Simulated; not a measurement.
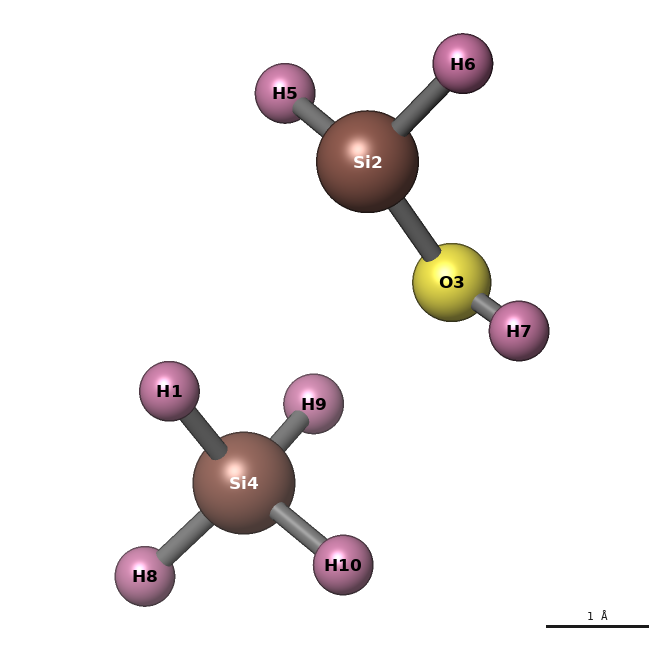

Numbered structure. The species is neutral and a spin doublet. Computed geometry: PBE0-D4/def2-TZVP optimisation.

**How are the neighbours of atom 2 arranged?**

Si2 has 3 neighbours (O3 at 1.66, H5 at 1.49, H6 at 1.50 Å); the arrangement is trigonal pyramidal.

**What is the geometry at Si4?**

Si4 has 4 neighbours (H1 at 1.49, H8 at 1.49, H9 at 1.48, H10 at 1.48 Å); the arrangement is tetrahedral.

**Describe the coordination of atom 3.**

O3 has 2 neighbours (Si2 at 1.66, H7 at 0.96 Å); the arrangement is bent.

The PBE0-D4/def2-TZVP run behind this (10 atoms in its input) needed 3.1 min of wall time on 4 threads of Arm Neoverse V1. The host was shared, so the time is rough. The program was a development build.
